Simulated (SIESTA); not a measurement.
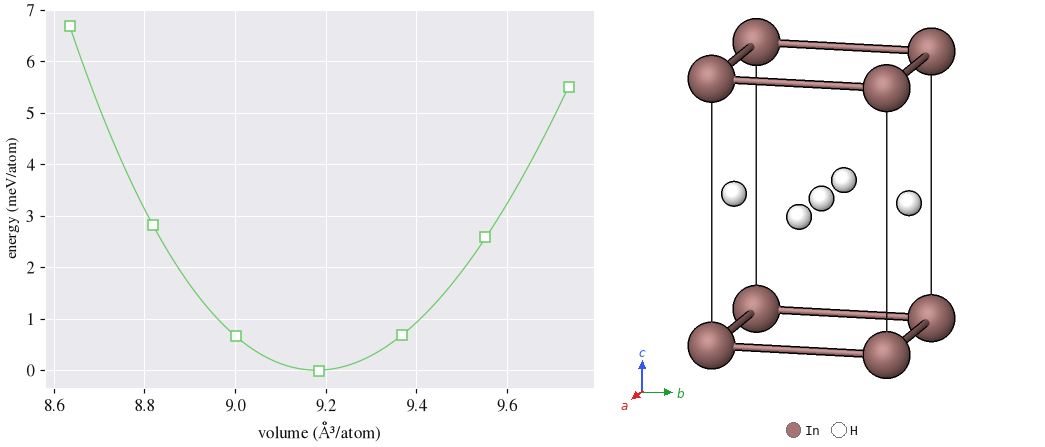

Caption: Energy against volume for InH₃, space group P4/mmm (No. 123) (cell built by us, not taken from a database). The conventional cell is drawn beside the plot.

A third-order Birch–Murnaghan fit gives V0 = 9.18 Å³/atom, B0 = 58.7 GPa and B′ = 4.9. The energy is 6.69 meV/atom at volume 8.6346 Å³/atom and 5.50 meV/atom at 9.7369 Å³/atom; the lowest computed point is at volume 9.1857 Å³/atom (−0.01 meV/atom), and no other minimum shows.

How it was computed, with SIESTA 5.4.2: DFT in numerical atomic orbitals with pseudopotentials, no spin polarisation; energies at scaled volumes of the given cell, shape and fractions fixed, counted from the fit's minimum, third-order Birch-Murnaghan fit. Level: PBE.

| setting | value |
| --- | --- |
| k mesh | 7×7×4 |
| occupations | Fermi–Dirac |
| smearing width | 0.05 eV |
| potentials | PseudoDojo 0.4 standard, converted to PSML |
| program settings | basis DZP, mesh cutoff 500 Ry |

Cell as given: a = 2.898 Å, b = 2.898 Å, c = 4.376 Å, α = 90.00°, β = 90.00°, γ = 90.00°; 4 atoms.

Note: shape and atomic fractions are frozen while scaling, which makes layered, chain and framework solids too stiff.

The PBE equation of state behind this (4 atoms in its input) took 4.8 min of wall time on one thread of Intel Xeon at 2.6 GHz (Ice Lake). The host was shared with other jobs, which can slow a run.
